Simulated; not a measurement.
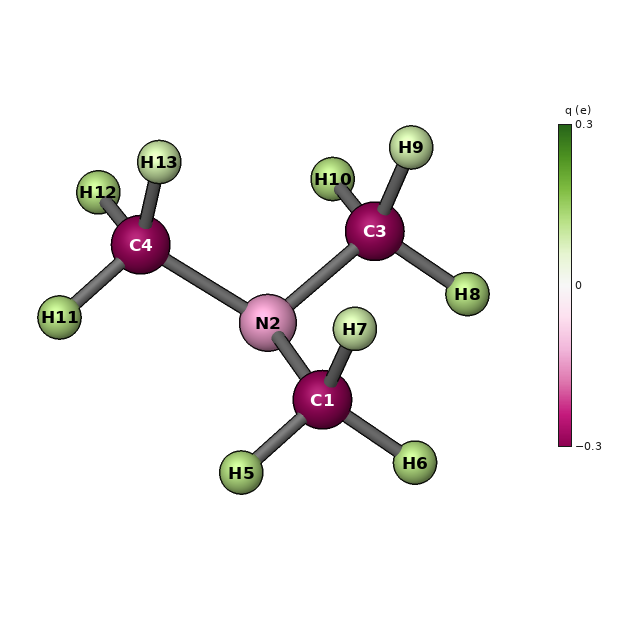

Atoms are coloured by their Mulliken charges. The geometry was computed by an optimisation with PBE0-D4/def2-TZVP. No frequency run is at hand to confirm it as a minimum. Method: RKS PBE0-D4/def2-TZVP.

List the Mulliken charges.

```tsv
atom	value (e)
C1	−0.29
N2	−0.15
C3	−0.29
C4	−0.29
H5	0.12
H6	0.12
H7	0.09
H8	0.12
H9	0.09
H10	0.12
H11	0.12
H12	0.12
H13	0.09
```

Mulliken values depend strongly on the basis set and can even reverse the polarity of a bond.

The PBE0-D4/def2-TZVP relaxation behind this (13 atoms in its input) took 3.4 s of wall time on one NVIDIA H100 GPU, with 11 threads of AMD EPYC 7R13. The host was shared with other jobs. The program was a development build.
